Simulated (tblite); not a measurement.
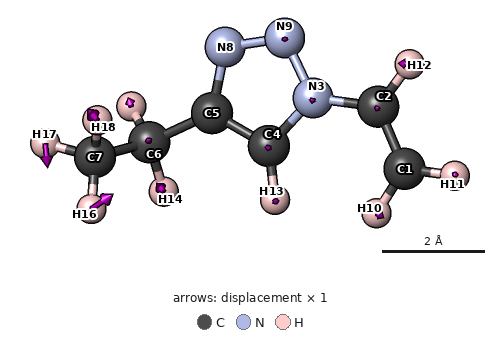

This is a relaxation of C6H9N3. The starting structure is drawn; purple arrows show the displacements, at their true length. The two geometries are superimposed by the best rigid fit.

A ball-and-stick model, seen at a tilt.

Computed with GFN2-xTB geometry optimisation, gas phase (tblite 0.8.0). 

### Atoms of which element are displaced furthest, and by how much?

Hydrogen: up to 0.62 Å, against 0.13 Å for carbon.

### What did the optimiser do to the structure, and how much energy did it gain?

An H atom moves most after the best rigid fit: 0.62 Å. Largest moves by element: H 0.62 Å, C 0.13 Å, N 0.13 Å. Among the contacts that change: C–H 1.136 → 1.087 Å, C–C 1.497 → 1.530 Å, N–N 1.300 → 1.272 Å, C–C 1.345 → 1.324 Å. Among the angles between lasting bonds that change: N–C–H 122.5° → 111.6°, C–C–H 116.0° → 123.1°, C–C–H 124.9° → 131.9°. Among other motions, torsion angles change about C–C by about 35°. After 62 geometry steps the energy has fallen by 10.5 kcal/mol.

Time and hardware: the GFN2-xTB geometry optimisation behind this (18 atoms in its input) took 0.32 s of wall time on one thread of Arm Neoverse V2, with a peak memory of 0.18 GiB. The host was shared with other jobs.
